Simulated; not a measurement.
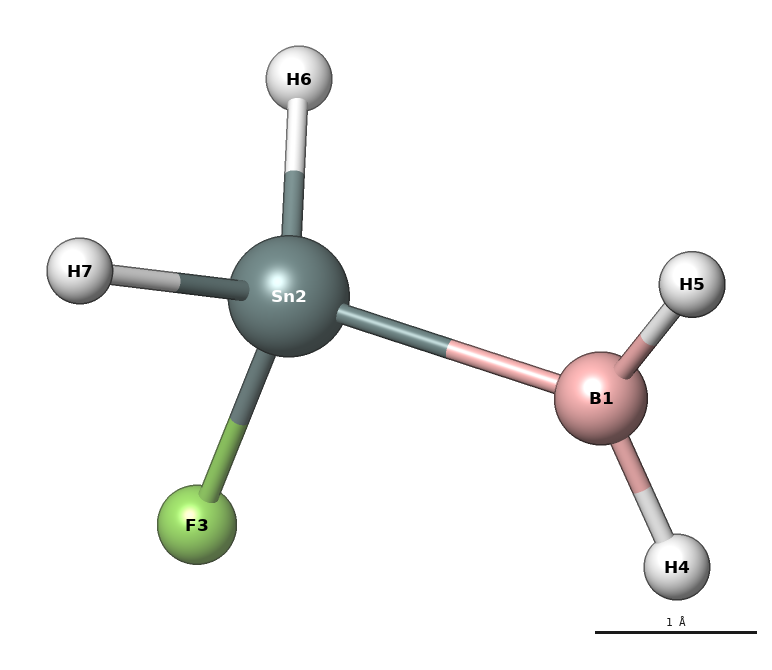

Numbered structure. The computed structure is the end point of a PBE0-D4/def2-TZVP optimisation. No frequency run is at hand to confirm it as a minimum.

Which atoms are bonded, and how long are the bonds?

| bond | length (Å) |
| --- | --- |
| B1–Sn2 | 2.239 |
| B1–H4 | 1.191 |
| B1–H5 | 1.193 |
| Sn2–F3 | 1.935 |
| Sn2–H6 | 1.708 |
| Sn2–H7 | 1.708 |

The PBE0-D4/def2-TZVP relaxation behind this (7 atoms in its input) took 19 s of wall time on 2 threads of Arm Neoverse V2. The host was shared, and the program was a development build.
